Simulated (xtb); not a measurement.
Run report: BN2H3Cl, energy and gradient calculation

BN2H3Cl, multiplicity 2, computed with GFN1-xTB (xtb 6.7.1 later snapshot).

The geometry was optimised with GFN1-xTB.

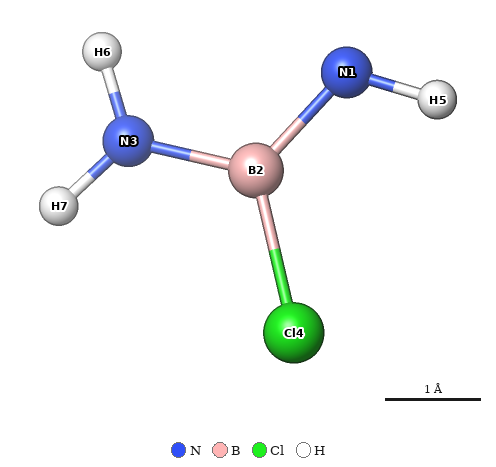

The structure as given in the input (ball-and-stick view, seen at a tilt; atoms are numbered from 1 in the order of the input). Bond lengths as drawn: B–Cl 1.79 Å, B–N 1.41 Å and H–N 1.00 to 1.02 Å.

**Input (struc.xyz)**
```
7
start
N     -0.68349000     1.28631400    -0.27702200
B     -0.26861200    -0.05337700    -0.16560900
N      0.93138400    -0.34746800     0.51283400
Cl    -1.19000500    -1.42620400    -0.85458200
H     -1.56267400     1.43448100    -0.76509900
H      1.48617600     0.38396200     0.91841700
H      1.28722900    -1.27769800     0.63105000
```

Hardware: 1 thread of Arm Neoverse V1, 24 GiB of memory available, shared host.

Launched with:
```bash
xtb struc.xyz --acc 30 --grad --gfn 1 --uhf 1 --parallel 1 > run.log
```

**The program's output**
```
* xtb version 6.7.1
   ID    Z sym.   atoms
    1    7 N      1, 3
    2    5 B      2
    3   17 Cl     4
    4    1 H      5-7

           -------------------------------------------------
          |                Calculation Setup                |
           -------------------------------------------------

          program call               : xtb struc.xyz --acc 30 --grad --gfn 1 --uhf 1 --parallel 1
          coordinate file            : struc.xyz
          omp threads                :                     1

           -------------------------------------------------
          |                 G F N 1 - x T B                 |
           -------------------------------------------------

      * Hamiltonian:
        H0-scaling (s, p, d)           1.850000    2.250000    2.000000
        zeta-weighting                 0.000000
      * Dispersion:
        s8                             2.400000
        a1                             0.630000
        a2                             5.000000
        s9                             0.000000
      * Repulsion:
        kExp                           1.500000
        rExp                           1.000000
      * Coulomb:
        alpha                          2.000000
        third order                    atomic
        anisotropic                    false
      * Halogen bond correction:
        rad-scale                      1.300000
        damping                        0.440000

          ...................................................
          :                      SETUP                      :
          :.................................................:
          :  # basis functions                  28          :
          :  # atomic orbitals                  27          :
          :  # shells                           15          :
          :  # electrons                        23          :
          :  # halogen bonds                     2          :
          :  max. iterations                   250          :
          :  Hamiltonian                  GFN1-xTB          :
          :  restarted?                      false          :
          :  GBSA solvation                  false          :
          :  PC potential                    false          :
          :  electronic temp.          300.0000000     K    :
          :  accuracy                   30.0000000          :
          :  -> integral cutoff          0.2000000E+02      :
          :  -> integral neglect         0.3000000E-06      :
          :  -> SCF convergence          0.3000000E-04 Eh   :
          :  -> wf. convergence          0.6000000E-03 e    :
          :  Broyden damping             0.4000000          :
          :  net charge                          0          :
          :  unpaired electrons                  1          :
          ...................................................

 iter      E             dE          RMSdq      gap      omega  full diag
   1    -13.7649024 -0.137649E+02  0.721E+00    6.94       0.0  T
   2    -13.7984905 -0.335882E-01  0.440E+00    6.05       1.0  T
   3    -13.7686360  0.298545E-01  0.261E+00    6.30       1.0  T
   4    -13.8044423 -0.358063E-01  0.764E-01    6.14       1.0  T
   5    -13.8075106 -0.306825E-02  0.146E-01    6.26       1.0  T
   6    -13.8076535 -0.142954E-03  0.340E-02    6.27       1.1  T
   7    -13.8076566 -0.306603E-05  0.141E-02    6.28       2.7  T
   8    -13.8076581 -0.147842E-05  0.463E-03    6.27       8.2  T
   9    -13.8076581 -0.729756E-07  0.165E-03    6.27      22.9  T

   *** convergence criteria satisfied after 9 iterations ***

         #    Occupation            Energy/Eh            Energy/eV
      -------------------------------------------------------------
         1        2.0000           -0.8943909             -24.3376
       ...           ...                  ...                  ...
         6        2.0000           -0.5205401             -14.1646
         7        2.0000           -0.5185664             -14.1109
         8        2.0000           -0.4954785             -13.4827
         9        2.0000           -0.4621700             -12.5763
        10        2.0000           -0.4536532             -12.3445
        11        1.9996           -0.4303765             -11.7111
        12        1.0004           -0.4154153             -11.3040 (HOMO)
        13                         -0.1848701              -5.0306 (LUMO)
        14                         -0.1409913              -3.8366
        15                         -0.1189900              -3.2379
        16                         -0.0843626              -2.2956
        17                         -0.0810268              -2.2049
       ...                                ...                  ...
        27                          0.6508305              17.7100
      -------------------------------------------------------------
                  HL-Gap            0.2305452 Eh            6.2735 eV
             Fermi-level           -0.3615193 Eh           -9.8374 eV

 SCC (total)                   0 d,  0 h,  0 min,  0.005 sec
 SCC setup                      ...        0 min,  0.000 sec (  2.116%)
 Dispersion                     ...        0 min,  0.000 sec (  1.004%)
 classical contributions        ...        0 min,  0.000 sec (  0.280%)
 integral evaluation            ...        0 min,  0.001 sec ( 21.748%)
 iterations                     ...        0 min,  0.002 sec ( 35.973%)
 molecular gradient             ...        0 min,  0.002 sec ( 33.323%)
 printout                       ...        0 min,  0.000 sec (  5.250%)

         :::::::::::::::::::::::::::::::::::::::::::::::::::::
         ::                     SUMMARY                     ::
         :::::::::::::::::::::::::::::::::::::::::::::::::::::
         :: total energy             -13.695386939419 Eh    ::
         :: gradient norm              0.000088892926 Eh/a0 ::
         :: HOMO-LUMO gap              6.273454743165 eV    ::
         ::.................................................::
         :: SCC energy               -13.807658132517 Eh    ::
         :: -> electrostatic           0.031181979933 Eh    ::
         :: repulsion energy           0.114236184923 Eh    ::
         :: dispersion energy         -0.001964991825 Eh    ::
         :: halogen bond corr.         0.000000000000 Eh    ::
         :: add. restraining           0.000000000000 Eh    ::
         :: total charge               0.000000000000 e     ::
         :::::::::::::::::::::::::::::::::::::::::::::::::::::

           -------------------------------------------------
          |                Property Printout                |
           -------------------------------------------------

    * Orbital Energies and Occupations

         #    Occupation            Energy/Eh            Energy/eV
      -------------------------------------------------------------
         1        2.0000           -0.8943909             -24.3376
         2        2.0000           -0.7858244             -21.3834
         3        2.0000           -0.7339205             -19.9710
         4        2.0000           -0.5989069             -16.2971
         5        2.0000           -0.5935219             -16.1506
         6        2.0000           -0.5205401             -14.1646
         7        2.0000           -0.5185664             -14.1109
         8        2.0000           -0.4954785             -13.4827
         9        2.0000           -0.4621700             -12.5763
        10        2.0000           -0.4536532             -12.3445
        11        1.9996           -0.4303765             -11.7111
        12        1.0004           -0.4154153             -11.3040 (HOMO)
        13                         -0.1848701              -5.0306 (LUMO)
        14                         -0.1409913              -3.8366
        15                         -0.1189900              -3.2379
        16                         -0.0843626              -2.2956
        17                         -0.0810268              -2.2049
        18                         -0.0256747              -0.6986
        19                         -0.0251375              -0.6840
        20                         -0.0247812              -0.6743
        21                          0.0104479               0.2843
        22                          0.2112275               5.7478
        23                          0.2467761               6.7151
       ...                                ...                  ...
        27                          0.6508305              17.7100
      -------------------------------------------------------------
                  HL-Gap            0.2305452 Eh            6.2735 eV
             Fermi-level           -0.3615193 Eh           -9.8374 eV

  Mulliken/CM5 charges         n(s)   n(p)   n(d)
     1     -0.42214 -0.61666   1.589  3.833  0.000
     2      0.45080  0.36477   0.848  1.701  0.000
     3     -0.42069 -0.80535   1.447  3.974  0.000
     4     -0.26903 -0.19621   1.937  5.346 -0.014
     5      0.20725  0.40124   0.793  0.000  0.000
     6      0.23039  0.43069   0.770  0.000  0.000
     7      0.22341  0.42152   0.777  0.000  0.000

Wiberg/Mayer (AO) data.
largest (>0.10) Wiberg bond orders for each atom

 ---------------------------------------------------------------------------
     #   Z sym  total        # sym  WBO       # sym  WBO       # sym  WBO
 ---------------------------------------------------------------------------
     1   7      2.426 --     2      1.222     5      0.951     3      0.181
     2   5      3.406 --     3      1.223     1      1.222     4      0.934
     3   7      3.314 --     2      1.223     7      0.927     6      0.922
                             1      0.181
     4  17      1.076 --     2      0.934
     5   1      0.975 --     1      0.951
     6   1      0.952 --     3      0.922
     7   1      0.958 --     3      0.927
 ---------------------------------------------------------------------------

Topologies differ in total number of bonds
Writing topology from bond orders to xtbtopo.mol

 dipole moment from electron density (au)
     X       Y       Z
   0.7602  -0.0477   0.4679  total (Debye):    2.272

           -------------------------------------------------
          | TOTAL ENERGY              -13.695386939419 Eh   |
          | GRADIENT NORM               0.000088892926 Eh/α |
          | HOMO-LUMO GAP               6.273454743165 eV   |
           -------------------------------------------------

------------------------------------------------------------------------
------------------------------------------------------------------------
 total:
 *  cpu-time:     0 d,  0 h,  0 min,  0.010 sec
 * ratio c/w:     1.000 speedup
 SCF:
 *  cpu-time:     0 d,  0 h,  0 min,  0.005 sec
 * ratio c/w:     1.000 speedup
```

**Results in brief**

| quantity | value |
| --- | --- |
| outcome | converged |
| electrons treated | 23 |
| total energy | −13.695387 hartree |
| dispersion energy | −0.001965 hartree |
| basis functions | 28 |
| largest force | 0.002 eV/Å |
| dipole moment | 2.27 D |
| peak memory | 0.072 GiB |

**Notes**

Settings chosen away from the usual ones: method = gfn1-xtb; task = gradient; x = {"accuracy": 30}; geo = {"prev": "A"}. These settings are looser than, or depart from, a standard set-up, so the numbers are not reference values for this system. The record of the run, not the program, notes: no spin polarisation: high-spin states lie too high.
